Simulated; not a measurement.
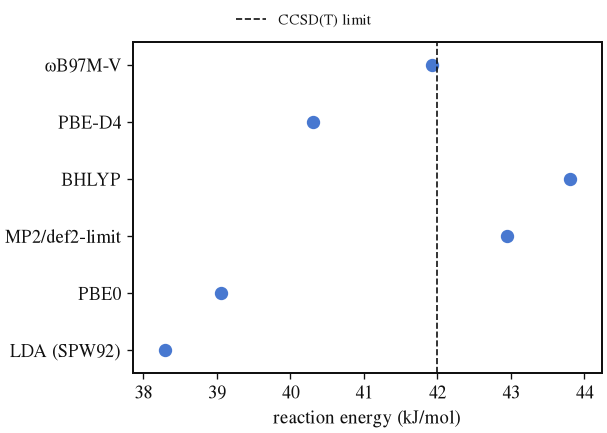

Electronic reaction energy of CH₄AlFO₂ (C[O][Al]([OH])[F]) + NH₃ (N) → AlNH₃OF ([NH2][Al]([OH])[F]) + CH₄O (CO) (SMILES in brackets) at several levels (functionals in def2-TZVPP unless a basis is named), isolated molecules at PBE0-D4 triple-zeta geometries, minima by their frequencies, no zero-point or thermal terms. The line is frozen-core CCSD(T) at the basis limit (MP2 extrapolated from triple and quadruple zeta, plus CCSD(T) less MP2 in a smaller set). No dispersion term is added to BHLYP and PBE0.

> What range do the values span, the line included?

From 38.3 kJ/mol (LDA (SPW92)) to 43.8 kJ/mol (BHLYP).

> What do zero-point energy and temperature add?

Zero-point change 0.5 kJ/mol; at 298.15 K and 1 bar the CCSD(T) limit plus thermal terms gives an enthalpy of reaction of 40.3 and a free energy of 38.5 kJ/mol (harmonic PBE0-D4 modes, ideal gas).

Caveats: one conformer of each flexible molecule.
